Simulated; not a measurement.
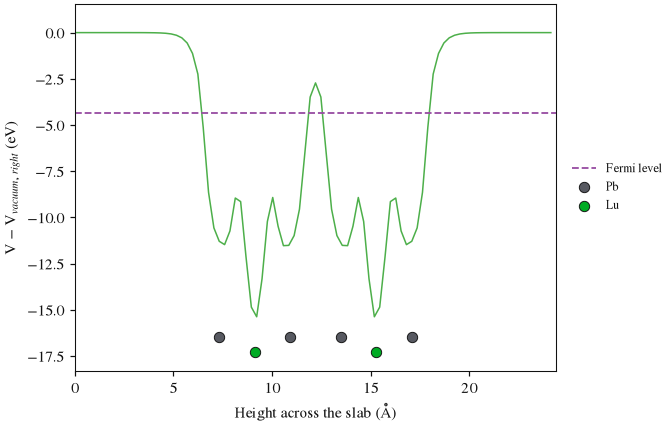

Write a caption with the findings.

Plane-averaged electrostatic potential energy of an electron across the slab; circles at the bottom mark the heights of the atoms. System: a (001) slab cut from LuPb₂ (I4/mmm), ended by Pb planes, 6 atoms in the cell. Level of theory: DFT PBE, spin-orbit coupling, plane waves, PAW, 9×9×1 k mesh, 420 eV cutoff.

The work function is 4.33 eV, the same on both faces. The two vacuum levels agree, so the slab has no net dipole along its normal. The outermost atoms are 9.8 Å apart, which leaves 14.6 Å of vacuum in a cell 24.4 Å high.

Time and hardware: the PBE single point with spin-orbit coupling behind this took 19 min of wall time on 2 threads of Arm Neoverse V1. Shared host; development build.
